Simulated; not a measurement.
# Single-point calculation, with input and output: LaI₄

System: LaI₄ (slab, 5 atoms in the cell).
Method: DFT r2SCAN, scalar-relativistic, plane waves, PAW, no spin polarisation.

It belongs to a series of runs on one base structure; here: cutoff: 200. Figures and captions count atoms from 1; the log counts them from 0 in places.

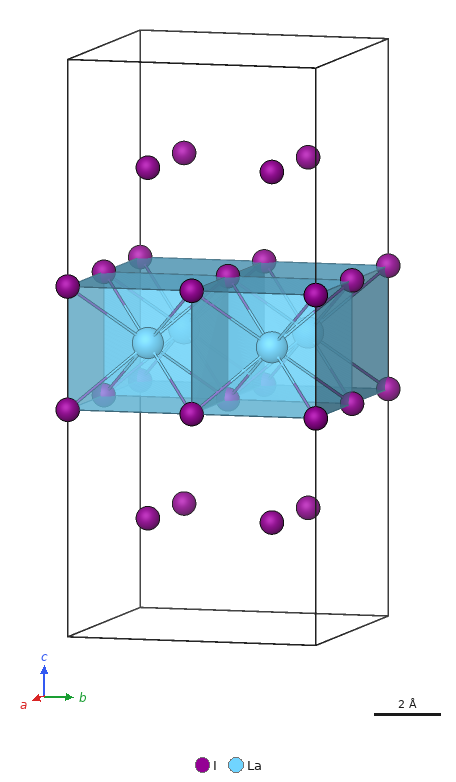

Figure 1. The input geometry (polyhedral view of the 2 × 2 repeat of the cell, with the vacuum cut short, seen slightly off an axis; polyhedra are completed across the faces of the cell).

Input file
```yaml
crystal:
  lattice:
    - [3.9599000285, 0.0, 0.0]
    - [0.0, 3.9599000285, 0.0]
    - [0.0, 0.0, 25.8192109442]
  atoms:
    - { symbol: I, position: [0.5, 0.5, 0.290481379] }
    - { symbol: I, position: [0.0, 0.0, 0.4263150379] }
    - { symbol: La, position: [0.5, 0.5, 0.5] }
    - { symbol: I, position: [0.0, 0.0, 0.5736849621] }
    - { symbol: I, position: [0.5, 0.5, 0.709518621] }
basis:
  ecutwfc: 200
kpoints:
  mp_grid: { grid: [9, 9, 1] }
hamiltonian:
  xc: r2scan
scf:
  occupations: { method: gaussian, width: 0.1 }
output:
  forces: true
  stress: true
  eigenvalues: true
efield:
  axis: 3
  dipole_correction: true
  ramp_width: 0.04
```

Hardware: 2 threads of Arm Neoverse V1, 24 GiB of memory available, shared host.

Command:
```bash
dft run input.yaml --threads 2 --pin off --max-ram 5632MiB --backend cpu --events-out ev --progress --plain --runs-dir out
```

The program's output
```
Warning: basis.ecutwfc = 200 eV is below the records' recommended 500 eV, and the density's cutoff is lower with it unless basis.ecutrho_ratio is high enough to keep the records' density cutoff: compare with a run at a higher cutoff
Engine: dft, aarch64-unknown-linux-gnu
Pseudopotentials: kind: paw
Pseudopotential: I, paw, valence charge 17, recommended cutoff 500 eV (meta_gga), I.paw
Pseudopotential: La, paw, valence charge 11, recommended cutoff 500 eV (meta_gga), La.paw
Functional definition: r2SCAN
  parameter k0 = 0.174
  parameter k1 = 0.065
  parameter a1 = 4.9479
  exchange = r2scan_x(k0 = k0, k1 = k1, a1 = a1)
  correlation = r2scan_c
Crystal: 5 atoms, lattice volume = 404.866 Å³
Basis set: ecut = 200 eV, 2663 PW (Γ), exchange–correlation on 80×80×480 points (64 copies of the dense FFT grid, shifted against one another)
Bands: 48, of which v1, the nominal top of the filled ones, is band 40 counted from 1 (39 counted from 0)
Symmetry: 8 space group operations
k-points: 15 of 81
Non-local potential: I, projectors of the file, l = 0: 2, l = 1: 2, l = 2: 2, l = 3: 2
Non-local potential: La, projectors of the file, l = 0: 3, l = 1: 2, l = 2: 2, l = 3: 3
PAW form: soft (Blöchl's): semilocal exchange-correlation on the pseudo side does not see the compensation charge
PAW frozen core: I, regenerated for the run's functional (the file was generated under x = pbe(κ = 0.804, μ = 0.2195149727645171), c = pbe(β = 0.06672455060314922))
PAW frozen core: La, regenerated for the run's functional (the file was generated under x = pbe(κ = 0.804, μ = 0.2195149727645171), c = pbe(β = 0.06672455060314922))
PAW one-centre angular grid: I, 590 points (default); XC on 160 Gauss nodes
PAW one-centre angular grid: La, 974 points (default); XC on 160 Gauss nodes
Initial density: superposition of atomic densities (neutral atoms: chi_scale 0, normalization atom), corrected by the library's trained network
Initial wavefunctions: pseudopotential atomic-orbital guess
Functional: x = r2scan, c = r2scan; τ floored in thin density (d = 2e-4 eV/Å³)
SCF iter   1: F=—  HF=-36343.163353 eV  |F-HF|=—  |Δ(HF+E_count)|=         —  Δρ=2.71e-2  dr2=2.73e0  dr2_τ=2.85e-1  ethr=1.77e-3  p=0.000 e·Å  D=5.26e-14 V/Å  ΔV_dip=-0.00 eV  dr2_dipole=2.62e-6  V_vac-E_F(+/−)=6.66/6.66 eV  ⟨swp⟩=7.1  Hψ=2943  notcnv=0  defer=1
efield: sawtooth ramp at fractional position 0.9800 (placed from the atoms, in the widest stretch of the axis that holds none; the zero of the levels goes with the place), width 0.0400; the density the first Hamiltonian is built on has a dipole p = 0.000 e·Å; the dipole correction subtracts the counter field D = 5.26e-14 V/Å, which shifts the + side's vacuum level by -0.00 eV against the − side's; the planar-averaged density in the ramp window peaks in size at 8.3e-5 e/Å³
preconditioner: auto → LDOS  [metal: Δε(μ)=0.069 eV  Ē_g=7.507 eV  σ=0.100 eV  W_gap=0.37  n_scr=60 (ndim 8)  ℏωp=10.2 eV  f_vac=0.458  D(μ)=5.22/eV (n_scr^D=12)  β→1.0]
SCF iter   2: F=—  HF=-36342.188788 eV  |F-HF|=—  |Δ(HF+E_count)|=   9.75e-1  Δρ=1.41e-2  dr2=8.51e-1  dr2_τ=5.40e-3  ethr=1.77e-3  p=0.000 e·Å  D=1.68e-5 V/Å  ΔV_dip=-0.00 eV  dr2_dipole=5.44e-6  V_vac-E_F(+/−)=7.47/7.47 eV  ⟨swp⟩=3.6  Hψ=1647  notcnv=0  defer=35
SCF iter   3: F=—  HF=-36341.628851 eV  |F-HF|=—  |Δ(HF+E_count)|=   5.60e-1  Δρ=2.59e-3  dr2=2.15e-1  dr2_τ=3.40e-4  ethr=1.08e-3  p=0.000 e·Å  D=5.58e-6 V/Å  ΔV_dip=-0.00 eV  dr2_dipole=4.26e-7  V_vac-E_F(+/−)=7.14/7.14 eV  ⟨swp⟩=3.0  Hψ=1518  notcnv=0  defer=35
SCF iter   4: F=—  HF=-36341.621333 eV  |F-HF|=—  |Δ(HF+E_count)|=   7.52e-3  Δρ=9.99e-4  dr2=1.35e-2  dr2_τ=1.64e-4  ethr=2.72e-4  p=-0.000 e·Å  D=-1.44e-6 V/Å  ΔV_dip=0.00 eV  dr2_dipole=9.44e-9  V_vac-E_F(+/−)=7.10/7.10 eV  ⟨swp⟩=1.0  Hψ=817  notcnv=0  defer=35
SCF iter   5: F=—  HF=-36341.622955 eV  |F-HF|=—  |Δ(HF+E_count)|=   1.62e-3  Δρ=5.46e-4  dr2=1.07e-2  dr2_τ=2.65e-5  ethr=1.71e-5  p=-0.000 e·Å  D=-1.34e-6 V/Å  ΔV_dip=0.00 eV  dr2_dipole=1.06e-9  V_vac-E_F(+/−)=7.10/7.10 eV  ⟨swp⟩=2.9  Hψ=1376  notcnv=0  defer=35
SCF iter   6: F=—  HF=-36341.622855 eV  |F-HF|=—  |Δ(HF+E_count)|=   1.00e-4  Δρ=1.09e-4  dr2=9.14e-5  dr2_τ=1.63e-6  ethr=1.35e-5  p=-0.000 e·Å  D=-5.15e-7 V/Å  ΔV_dip=0.00 eV  dr2_dipole=1.61e-9  V_vac-E_F(+/−)=7.09/7.09 eV  ⟨swp⟩=1.0  Hψ=685  notcnv=0  defer=35
SCF iter   7: F=—  HF=-36341.622894 eV  |F-HF|=—  |Δ(HF+E_count)|=   3.92e-5  Δρ=5.54e-5  dr2=3.32e-5  dr2_τ=2.44e-7  ethr=1.16e-7  p=-0.000 e·Å  D=-2.53e-7 V/Å  ΔV_dip=0.00 eV  dr2_dipole=5.11e-12  V_vac-E_F(+/−)=7.09/7.09 eV  ⟨swp⟩=2.1  Hψ=962  notcnv=0  defer=35
SCF iter   8: F=—  HF=-36341.622899 eV  |F-HF|=—  |Δ(HF+E_count)|=   4.79e-6  Δρ=1.83e-5  dr2=2.13e-6  dr2_τ=3.04e-8  ethr=4.20e-8  p=-0.000 e·Å  D=-8.84e-8 V/Å  ΔV_dip=0.00 eV  dr2_dipole=1.51e-13  V_vac-E_F(+/−)=7.09/7.09 eV  ⟨swp⟩=2.0  Hψ=980  notcnv=0  defer=35
SCF iter   9: F=—  HF=-36341.622898 eV  |F-HF|=—  |Δ(HF+E_count)|=   1.13e-6  Δρ=9.42e-6  dr2=1.26e-6  dr2_τ=8.19e-9  ethr=2.69e-9  p=-0.000 e·Å  D=-1.24e-8 V/Å  ΔV_dip=0.00 eV  dr2_dipole=7.72e-15  V_vac-E_F(+/−)=7.09/7.09 eV  ⟨swp⟩=2.0  Hψ=1268  notcnv=0  defer=35
SCF iter  10: F=-36341.622897 eV  HF=-36341.622897 eV  |F-HF|=6.10e-8  |Δ(HF+E_count)|=   3.49e-7  Δρ=2.26e-6  dr2=6.50e-8  dr2_τ=4.07e-10  ethr=1.27e-10  p=-0.000 e·Å  D=-2.08e-8 V/Å  ΔV_dip=0.00 eV  dr2_dipole=2.83e-12  V_vac-E_F(+/−)=7.09/7.09 eV  ⟨swp⟩=11.1  Hψ=3555  notcnv=0
WARN: efield: at this solve's end the planar-averaged density reaches 6.29e-5 e/Å³ inside the ramp window [0.9413, 0.0587] (bound 1e-5 e/Å³); by the running means of the window's planes the mean density over a ramp is at most 5.31e-5 e/Å³, which is held to the bound (the quickstart, § The vacuum guard, A window that rings); the window's nearer edge stands 5.98 Å from this solve's nearest atom along the axis. Its work functions, free energy, forces, stress, dipole, levels and responses can be off, and this figure does not tell by how much. A short vacuum, a low `basis.ecutwfc` or `basis.ecutrho_ratio` and negative occupations (`scf.occupations.method`) can put density there. See the manual's quickstart, § The vacuum guard
SCF 1 converged in 10 iterations: F = -36341.622897 eV  dr2 = 6.50e-8
  greatest PAW one-centre occupation: 1.026 electrons in one spin orbital (limit 2), on the I atom at site 1 (counted from 0), in its partial waves of l = 2
```

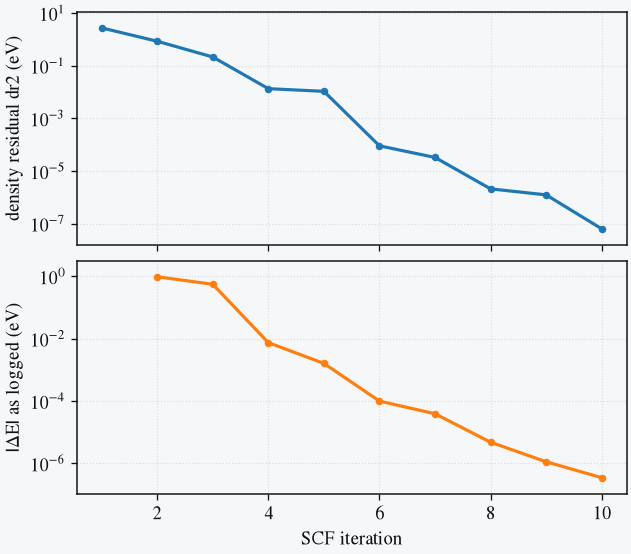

Figure 2. Convergence of the self-consistent field: density residual dr2 and size of the energy change against the SCF iteration. The residual falls at every step.

```
SCF converged after 10 iterations
Free energy (F): -36341.622897 eV
Harris-Foulkes:  -36341.622897 eV  (|F-HF|=6.10e-8)
Internal energy: -36341.589429 eV  (E = F + TS)
E sigma→0 (E₀):  -36341.606163 eV
Entropy (-TS):   -0.033468 eV (-6.694 meV/atom)
Fermi energy:    -0.231305 eV
Dipole field:    D = -0.000002 V/Å  (p = -0.000004 e·Å, saw-weighted, corrected)
Work function:   Φ+ = 7.0854 eV (in doubt: plateau slope 1.2e-2 eV/Å)   Φ− = 7.0871 eV (in doubt: plateau slope 1.0e-2 eV/Å)
Levels:          The Fermi level and band energies are counted from a zero that moves with the ramp; work functions are not
Vacuum region:   at the solve's end the planar-averaged density reaches 6.29e-5 e/Å³ inside the ramp window [0.9413, 0.0587] (bound 1e-5 e/Å³); by the running means of the window's planes the mean density over a ramp is at most 5.31e-5 e/Å³, which is held to the bound (the quickstart, § The vacuum guard, A window that rings)
--- Per-component energies (eV) ---
  E_band       = -2237.178559
  E_kinetic    = 1041.555101
  E_local      = -46220.849909  (includes V_loc(G=0)·N_el)
  E_nonlocal   = -312.842888
  E_hartree    = 22871.776246
  E_xc         = -626.776991
  E_vxc        = -737.680246  (∫ρ·V_xc dr)
  E_paw        = -24779.845024  (= ΣΔE_a)
  E_vpaw       = -1795.207697  (= ΣTr[D̂ρ^β])
  E_aug_tail   = -0.044412  (compensation charges beyond the density's cutoff)
  E_vtau       = 44.361828  (kinetic-family band-sum trace: ∫τ·v_τ [+ j·A + Jᵃ·Aᵃ] dr)
  E_efield     = 0.000000  (sawtooth field / dipole correction)
  E_vefield    = 0.000000  (∫n·V_field dr)
  E_ewald      = 11685.077723
  E_core_change = 0.360724  (= ΣΔE_core)
  E_smearing   = -0.033468  (= −TS)
  E_closure    = -0.000000  (closes the sum)
  Σ components = -36341.622897   (vs F -36341.622897, Δ=0.00e0)
--- Forces (eV/Å), atoms counted from 1 ---
  atom   1  I      0.00000000     0.00000000     0.08933891
  atom   2  I      0.00000000     0.00000000     0.01922659
  atom   3  La    -0.00000000     0.00000000    -0.00000140
  atom   4  I      0.00000000     0.00000000    -0.01923838
  atom   5  I     -0.00000000     0.00000000    -0.08933780
  max |Σ_I F_I| component: 1.21e-5 eV/Å
--- Stress (GPa, compression-positive) ---
       -0.519203       0.000000       0.000000
        0.000000      -0.519203       0.000000
        0.000000       0.000000      -0.552522
  P = ⅓ Tr σ = -0.5303 GPa (-5.303 kbar)
--- Band table (eV; the first three rows and the last of 15) ---
  k-point 0: bands = ["-48.4782", "-48.4343", "-48.3608", "-48.3154", "-48.2881", "-48.2640", "-48.2127", "-48.2127", "-48.1163", "-48.1163", "-46.5432", "-46.5249", "-46.4874", "-46.4185", "-46.2403", "-46.1935", "-46.1786", "-46.1786", "-46.0955", "-46.0955", "-35.4060", "-18.8414", "-18.3877", "-18.3877", "-14.9430", "-14.3588", "-12.2683", "-12.2673", "-5.3601", "-3.3046", "-3.2723", "-3.2723", "-2.9463", "-2.9463", "-1.4054", "-1.3716", "-1.2252", "-0.0931", "-0.0931", "-0.0861", "-0.0861", "0.8767", "1.8257", "2.0159", "2.0159", "2.3070", "2.3460", "2.3806"]
  k-point 1: bands = ["-48.3811", "-48.3740", "-48.3142", "-48.2961", "-48.2822", "-48.1996", "-48.1643", "-48.1606", "-48.1463", "-48.1290", "-46.4804", "-46.4687", "-46.3808", "-46.3594", "-46.2025", "-46.1853", "-46.1663", "-46.1461", "-46.1400", "-46.1200", "-35.3977", "-18.8228", "-18.4673", "-18.3785", "-14.8624", "-14.3569", "-12.2354", "-12.2330", "-5.2547", "-3.6112", "-3.4485", "-3.2017", "-3.1759", "-2.9975", "-1.3485", "-1.2184", "-1.0563", "-0.4333", "-0.4188", "-0.0576", "-0.0548", "0.9453", "1.8830", "2.0382", "2.1543", "2.3274", "2.3388", "2.3602"]
  k-point 2: bands = ["-48.3482", "-48.2922", "-48.2590", "-48.2282", "-48.2083", "-48.2013", "-48.1488", "-48.1444", "-48.1349", "-48.1215", "-46.4355", "-46.4011", "-46.3009", "-46.2810", "-46.1935", "-46.1787", "-46.1540", "-46.1178", "-46.1122", "-46.0759", "-35.3827", "-18.7678", "-18.6643", "-18.3581", "-14.6584", "-14.3673", "-12.1500", "-12.1485", "-5.0133", "-4.3352", "-4.0926", "-3.1891", "-3.1143", "-3.0248", "-1.2280", "-1.1944", "-1.1720", "-1.1050", "-0.5162", "0.0290", "0.0294", "1.0990", "1.9432", "2.1438", "2.1733", "2.2137", "2.3335", "2.3444"]
  k-point 14: bands = ["-48.3184", "-48.2729", "-48.2371", "-48.2008", "-48.1775", "-48.1255", "-48.1188", "-48.0075", "-47.9260", "-47.7856", "-46.4035", "-46.3774", "-46.1817", "-46.1397", "-46.1382", "-46.1308", "-46.0706", "-45.9840", "-45.9608", "-45.9601", "-35.3179", "-18.7872", "-18.7764", "-18.5857", "-14.3709", "-14.0551", "-11.7059", "-11.7047", "-5.3210", "-5.2663", "-4.9437", "-4.6139", "-4.5557", "-2.7167", "-1.8478", "-1.8424", "-1.8386", "-1.8347", "-0.7351", "-0.7233", "1.0963", "2.2777", "2.2800", "2.3373", "2.4474", "2.4758", "2.5734", "2.5918"]
```

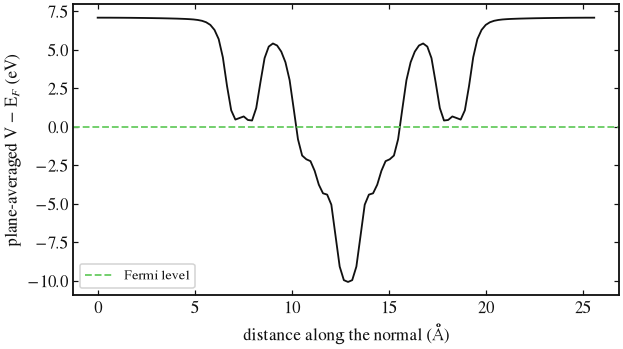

Figure 3. Plane average of the electrostatic potential energy of an electron across the cell, from the Fermi level. The vacuum level lies 7.09 eV above the Fermi level.

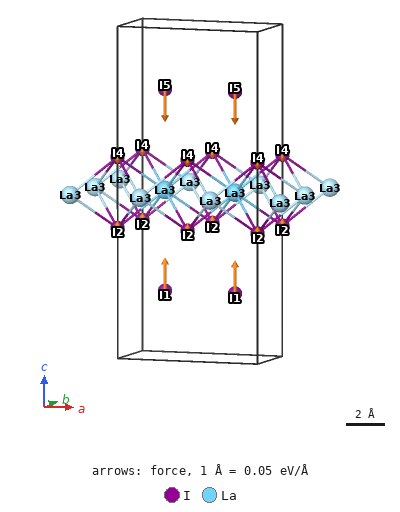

Figure 4. Forces on the atoms as orange arrows (ball-and-stick view of the 2 × 1 repeat of the cell, with the vacuum cut short, seen slightly off an axis; neighbours outside the cell are drawn fainter; atoms are numbered from 1 in the order of the input). The largest act on I1, I5 (0.09 eV/Å). The geometry is not a stationary point of this energy.

Summary

```tsv
quantity	value
outcome	converged
electrons treated	79
free energy	−36341.6229 eV
work function, top face	7.09 eV
work function, bottom face	7.09 eV
Fermi energy	−0.231 eV
gap on the k-point mesh	none (metallic)
work function (upper face)	7.09 eV
largest force (length of the vector)	0.089 eV/Å
wall time	11 s (CPU time 22 s)
peak memory	0.55 GiB
```

Remarks

The program warns: the cutoff is below the recommended one; the density in the vacuum is higher than it should be, so vacuum levels may be off. The cell holds an odd number of electrons but the run has no spin polarisation, so it comes out as a metal.
